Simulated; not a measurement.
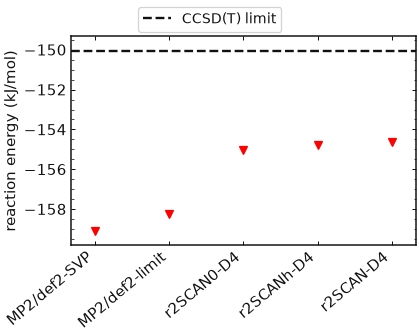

Electronic reaction energy of AlBH₄SeO ([OH][AlH][BH][SeH]) + H₂O (O) → AlH₃O₂ ([OH][AlH][OH]) + BH₃Se (B[SeH]) (SMILES in brackets) at several levels (functionals in def2-TZVPP unless a basis is named), isolated molecules at PBE0-D4 triple-zeta geometries, minima by their frequencies, no zero-point or thermal terms. The line is frozen-core CCSD(T) at the basis limit (MP2 extrapolated from triple and quadruple zeta, plus CCSD(T) less MP2 in a smaller set). The distance of MP2/def2-SVP to the limit includes basis error.

What range do the values span, the line included?

Answer. From −159.1 kJ/mol (MP2/def2-SVP) to −150.1 kJ/mol (CCSD(T) limit).

Give the values.

Answer.
| level | kJ/mol | less CCSD(T) limit |
| --- | --- | --- |
| MP2/def2-SVP | −159.1 | −9.0 |
| MP2/def2-limit | −158.2 | −8.2 |
| r2SCAN0-D4 | −155.1 | −5.0 |
| r2SCANh-D4 | −154.8 | −4.7 |
| r2SCAN-D4 | −154.6 | −4.6 |
| CCSD(T) limit | −150.1 | 0.0 |

Caveats: no scalar relativity up to krypton; outer-core shells are correlated without core-valence functions, which makes the correlated values less sure; one conformer of each flexible molecule.
